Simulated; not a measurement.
# CuF seen along its three axes

CuF (space group Fmm2, No. 42); a = 2.713 Å, b = 4.866 Å and c = 6.857 Å. Cell and atoms were relaxed with PBEsol.

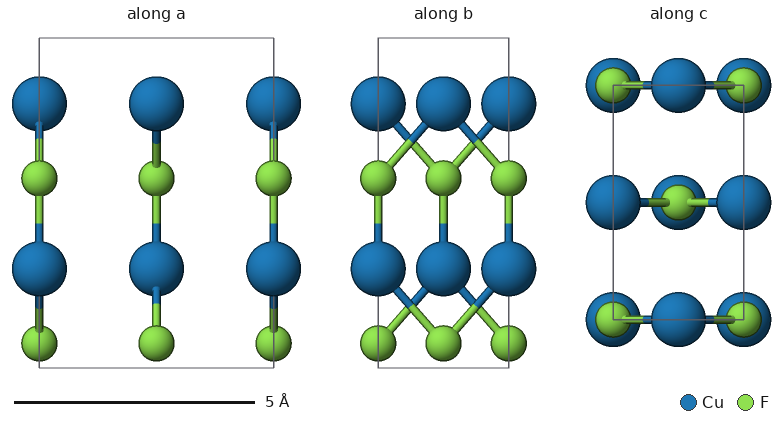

All three outlines are rectangles: b and c (4.87 by 6.86 Å) down a, a and c (2.71 by 6.86 Å) down b and a and b (2.71 by 4.87 Å) down c.

Atoms that lie behind one another merge in such a view: the 18 balls drawn show at 12 places down a, 12 places down b and 9 places down c.

This arrangement was built for the calculation; it isn't taken from a measured crystal.

Measured cost: 2.2 min on 4 threads of Arm Neoverse V2, shared host (cell relaxation, PBEsol, CuF, 4 atoms, k-mesh 15×15×6, cutoff 420 eV).
